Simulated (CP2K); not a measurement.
**B2H4F2 (SMILES [BH2-]1[F+][BH2-][F+]1): AM1**

Aim: the vertical singlet–triplet gap of B2H4F2 at AM1, from 2 runs. 

The results are computed with CP2K 2026.2.

5 further runs of the same task are left out: 1 that didn't finish, 4 set aside as unsound or not needed.

## Step 1: The system as given

The species is B2H4F2 (8 atoms), meant as a singlet with charge 0. SMILES: `[BH2-]1[F+][BH2-][F+]1`. The shape is that of a PBE0-D4/def2-TZVP optimisation.

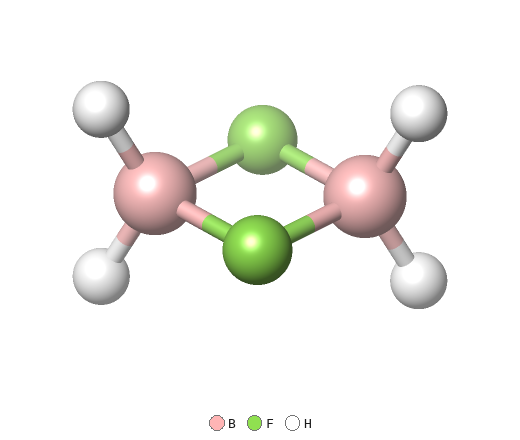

The structure, seen from a chosen angle (boron pink, fluorine green, hydrogen white).

## Step 2: The energy at AM1

The input, molecule.inp:

```
&global
 project molecule
 run_type ENERGY
 print_level MEDIUM
&end global

&force_eval
 method QS
 &dft
  &qs
   method AM1
   eps_default 1.0E-10
   &se
    &coulomb
     cutoff [angstrom] 50
     rc_range [angstrom] 0
    &end coulomb
    &exchange
     cutoff [angstrom] 50
     rc_range [angstrom] 0
    &end exchange
   &end se
  &end qs
  &poisson
   periodic NONE
   poisson_solver ANALYTIC
  &end poisson
  &scf
   scf_guess ATOMIC
   eps_scf 1.0E-07
   max_scf 100
   added_mos 8
   &diagonalization
    algorithm STANDARD
   &end diagonalization
   &mixing
    method DIRECT_P_MIXING
    alpha 0.4
   &end mixing
  &end scf
  &print
   &moments
    periodic F
    reference COM
    max_moment 1
   &end moments
   &mo ON
    energies T
    occupation_numbers T
    ndigits 6
    &each
     qs_scf 0
    &end each
    add_last NUMERIC
   &end mo
   &hirshfeld OFF
   &end hirshfeld
  &end print
 &end dft
 &subsys
  &cell
   abc 12.9 13.1 12.4
   periodic NONE
  &end cell
  &coord
   B      5.962000     7.497050     5.906200
   F      7.087300     7.085750     6.870600
   B      6.938000     5.602550     6.493900
   F      5.813200     6.013850     5.528900
   H      6.414000     8.107050     4.989700
   H      5.009800     7.858150     6.522000
   H      7.890200     5.240650     5.878400
   H      6.485400     4.992950     7.410300
  &end coord
 &end subsys
&end force_eval
```

Launch:

```bash
$ OMP_NUM_THREADS=1 cp2k.psmp -i molecule.inp > molecule.out 2>&1
```

Output:

```text
CP2K| version string:                                       CP2K version 2026.2
[...]
 GLOBAL| Method name                                                        CP2K
[...]
 GLOBAL| Run type                                                         ENERGY
[...]
                             - Atoms:                                          8
[...]
                             - Spherical basis functions:                     20
[...]
 Number of electrons:                                                         24
[...]
     1 P_Mix/Diag. 0.40E+00    0.0     0.63323935       -37.7560384535 -3.78E+01
[...]
    17 DIIS/Diag.  0.15E-07    0.0     0.00000003       -42.8774184675 -9.95E-14
  *** SCF run converged in    17 steps ***
  Core-core repulsion energy [eV]:                           1537.68399215494037
  Core Hamiltonian energy [eV]:                             -1896.47698748677544
  Two-electron integral energy [eV]:                        -1615.92179473021497
  Electronic energy [eV]:                                   -2704.43788485188315
  Total energy [eV]:                                        -1166.75389269694256
  Atomic reference energy [eV]:                              1160.04614220676694
  Heat of formation [kcal/mol]:                              -154.68441327875399
[...]
 SE_DIPOLE| Moment [Debye]          0.00003318      -0.00061375      -0.00035929
 SE_DIPOLE| Derivative [a.u.]       0.00000000       0.00000000       0.00000000
 ENERGY| Total FORCE_EVAL ( QS ) energy [hartree]            -42.877418467485455
[...]
```

Run time: 0.28 s. Hardware: 1 thread of Arm Neoverse V1, shared host.

## Step 3: The triplet

The input, run.inp:

```
&force_eval
  method Quickstep
  &dft
    multiplicity 3
    spin_polarized T
    &qs
      method AM1
      eps_default 1.0E-10
      &se
        &coulomb
          cutoff [angstrom] 50
          rc_range [angstrom] 0
        &end coulomb
        &exchange
          cutoff [angstrom] 50
          rc_range [angstrom] 0
        &end exchange
      &end se
    &end qs
    &poisson
      periodic NONE
      poisson_solver ANALYTIC
    &end poisson
    &scf
      scf_guess ATOMIC
      eps_scf 1.0E-07
      max_scf 100
      added_mos 8
      &diagonalization
        algorithm STANDARD
      &end diagonalization
      &mixing
        method DIRECT_P_MIXING
        alpha 0.4
      &end mixing
    &end scf
    &print
      &moments
        periodic F
        reference COM
        max_moment 1
      &end moments
      &mo ON
        energies T
        occupation_numbers T
        ndigits 6
        &each
          qs_scf 0
        &end each
        add_last NUMERIC
      &end mo
      &hirshfeld OFF
      &end hirshfeld
    &end print
  &end dft
  &subsys
    &cell
      abc 12.9 13.1 12.4
      periodic NONE
    &end cell
    &coord
      B      5.962000     7.497050     5.906200
      F      7.087300     7.085750     6.870600
      B      6.938000     5.602550     6.493900
      F      5.813200     6.013850     5.528900
      H      6.414000     8.107050     4.989700
      H      5.009800     7.858150     6.522000
      H      7.890200     5.240650     5.878400
      H      6.485400     4.992950     7.410300
    &end coord
  &end subsys
&end force_eval

&global
  project_name run
  run_type ENERGY
  print_level MEDIUM
&end global
```

Launch:

```bash
$ OMP_NUM_THREADS=1 cp2k.psmp run.inp > run.out
```

Output:

```text
CP2K| version string:                                       CP2K version 2026.2
[...]
 GLOBAL| Method name                                                        CP2K
[...]
 GLOBAL| Run type                                                         ENERGY
[...]
 *** WARNING in qs_environment.F:2210 :: More added MOs requested than     ***
 *** available. The full set of unoccupied MOs will be used. Use           ***
 *** 'ADDED_MOS -1' to always use all available MOs and to get rid of this ***
[...]
                             - Atoms:                                          8
[...]
                             - Spherical basis functions:                     20
[...]
 Number of electrons:                                                         13
[...]
     1 P_Mix/Diag. 0.40E+00    0.0     0.44368832       -37.7560384535 -3.78E+01
[...]
    37 DIIS/Diag.  0.87E-07    0.0     0.00000010       -42.6738211914 -4.97E-13
  *** SCF run converged in    37 steps ***
  Core-core repulsion energy [eV]:                           1537.68399215494037
  Core Hamiltonian energy [eV]:                             -1886.00595834103729
  Two-electron integral energy [eV]:                        -1625.78352576059365
  Electronic energy [eV]:                                   -2698.89772122133445
  Total energy [eV]:                                        -1161.21372906639385
  Atomic reference energy [eV]:                              1160.04614220676694
  Heat of formation [kcal/mol]:                               -26.92519475759915
[...]
 SE_DIPOLE| Moment [Debye]         -0.00019352       0.00062963      -0.00062275
 SE_DIPOLE| Derivative [a.u.]       0.00000000       0.00000000       0.00000000
 ENERGY| Total FORCE_EVAL ( QS ) energy [hartree]            -42.673821191442698
[...]
```

It took 0.34 s on 1 thread of Arm Neoverse V1, shared host.

## Step 4: Outcome

At AM1:

| quantity | value |
| --- | --- |
| singlet: total energy | -42.87742 Eh |
| singlet: dipole moment | 0.00 D |
| singlet: HOMO energy | -11.21 eV |
| singlet: LUMO energy | 1.52 eV |
| singlet: HOMO–LUMO gap | 12.73 eV |
| singlet: heat of formation | -154.7 kcal/mol |
| triplet: total energy | -42.67382 Eh |
| triplet: dipole moment | 0.00 D |
| triplet: HOMO energy (highest over α and β) | -5.85 eV |
| triplet: LUMO energy (lowest over α and β) | -4.12 eV |
| triplet: heat of formation | -26.9 kcal/mol |
| vertical energy of the triplet above the singlet | 5.540 eV |

What this shows: At this shape the triplet lies 5.54 eV (128 kcal/mol) above the singlet.
